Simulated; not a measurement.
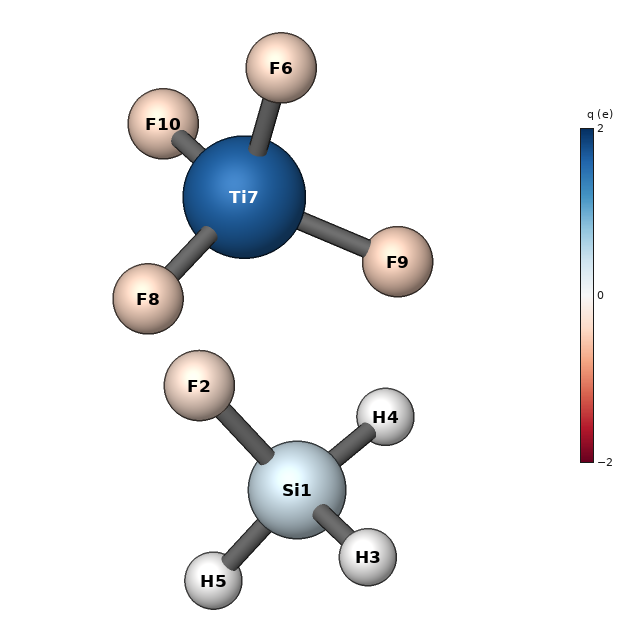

Atoms are coloured by their Mulliken charges. The species is neutral and a spin singlet. The computed structure is the end point of a PBE0-D4/def2-TZVP optimisation. Properties computed with RKS PBE0-D4/def2-TZVP.

Q: Which atom carries the highest charge (most positive or least negative)?

A: Ti7 (1.62 e).

Q: And the lowest?

A: F9 (−0.44 e).

Give the Mulliken charges atom by atom.

```json
{"atom": "Si1", "value (e)": "0.39"}
{"atom": "F2", "value (e)": "−0.32"}
{"atom": "H3", "value (e)": "0.00"}
{"atom": "H4", "value (e)": "0.00"}
{"atom": "H5", "value (e)": "−0.01"}
{"atom": "F6", "value (e)": "−0.41"}
{"atom": "Ti7", "value (e)": "1.62"}
{"atom": "F8", "value (e)": "−0.42"}
{"atom": "F9", "value (e)": "−0.44"}
{"atom": "F10", "value (e)": "−0.42"}
```

Mulliken values depend strongly on the basis set and can even reverse the polarity of a bond.

Run time: the PBE0-D4/def2-TZVP vibrational analysis behind this (10 atoms in its input) took 67 s of wall time on one NVIDIA H100 GPU, with 2 threads of AMD EPYC 7R13. The host and GPU were shared, and the program was a development build.
